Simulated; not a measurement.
# LiMg3H: a trial structure relaxed

The task: take a trial cell of LiMg3H to zero force and stress.

Method: DFT PBE, scalar-relativistic, plane waves, PAW.

## 1. The starting structure

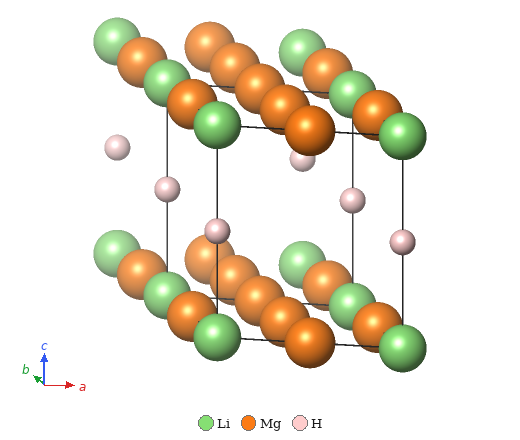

The starting structure, seen slightly off an axis (lithium green, magnesium orange, hydrogen pink). 1×2×1 cells are drawn. Atoms on the faces are drawn again on the opposite ones.

Structure file:

```xyz
5
Lattice="4.4249 0.0000 0.0000 -2.2125 3.8321 0.0000 0.0000 0.0000 5.0243" Properties=species:S:1:pos:R:3 pbc="T T T"
Li    0.0000    0.0000    0.0000
Mg    2.2125    0.0000    0.0000
Mg   -1.1062    1.9160    0.0000
Mg    1.1062    1.9160    0.0000
H     0.0000    0.0000    2.5121
```

Recipe of the guess: random cell by space group and Wyckoff sites (P6/mmm, No. 191). The dimensions are guesses.

## 2. A first look at the guess

Contents of input.yaml:

```yaml
crystal:
  lattice:
    - [4.42490379, 0.0, 0.0]
    - [-2.2124519, 3.8320791, 0.0]
    - [0.0, 0.0, 5.02427387]
  atoms:
    - { symbol: Li, position: [0.0, 0.0, 0.0] }
    - { symbol: Mg, position: [0.5, 0.0, 0.0] }
    - { symbol: Mg, position: [0.0, 0.5, 0.0] }
    - { symbol: Mg, position: [0.5, 0.5, 0.0] }
    - { symbol: H, position: [0.0, 0.0, 0.5] }
basis:
  ecutwfc: 420
kpoints:
  mp_grid: { grid: [6, 6, 4] }
hamiltonian:
  xc: pbe
scf:
  occupations: { method: gaussian, width: 0.1 }
  lower_state_search: "off"
output:
  forces: true
  stress: true
  eigenvalues: true
```

Started as:

```console
$ dft run input.yaml --threads 1 --pin off --max-ram 2048MiB --backend cpu --events-out ev --progress --plain --runs-dir out
```

Log, cut to the lines that bear on the results:

```text
[...]
SCF converged after 7 iterations
Free energy (F): -5979.306002 eV
[...]
E sigma→0 (E₀):  -5979.297653 eV
Entropy (-TS):   -0.016697 eV (-3.339 meV/atom)
Fermi energy:    4.548724 eV
[...]
--- Forces (eV/Å), atoms counted from 1 ---
  atom   1  Li     0.00000000    -0.00000000     0.00000000
  atom   2  Mg    -0.00000000     0.00000000     0.00000000
  atom   3  Mg     0.00000000    -0.00000000     0.00000000
  atom   4  Mg    -0.00000000     0.00000000     0.00000000
  atom   5  H      0.00000000     0.00000000     0.00000000
[...]
--- Stress (GPa, compression-positive) ---
       68.769210       0.000000       0.000000
        0.000000      68.769210       0.000000
        0.000000       0.000000      -8.356149
  P = ⅓ Tr σ = 43.0608 GPa (430.608 kbar)
--- Band table (eV; the first three rows and the last of 21) ---
  k-point 0: bands = ["-71.9348", "-71.7864", "-71.7864", "-41.9559", "-39.1972", "-38.8107", "-38.8107", "-38.5670", "-38.4544", "-38.4544", "-38.3828", "-38.3622", "-38.3622", "-2.5166", "2.9689", "3.3184", "4.8940", "4.9114", "4.9114", "8.2267", "8.2267", "8.6450"]
[...]
```

Wall time 2.1 s (1 thread of Arm Neoverse V2, shared host); peak memory 0.32 GiB.

The probe gives pressure 43.1 GPa, largest force 0.00 eV/Å, gap on this mesh none (metal). A guess like this is first relaxed loosely on the coarse mesh.

[end of part 1 of 3]
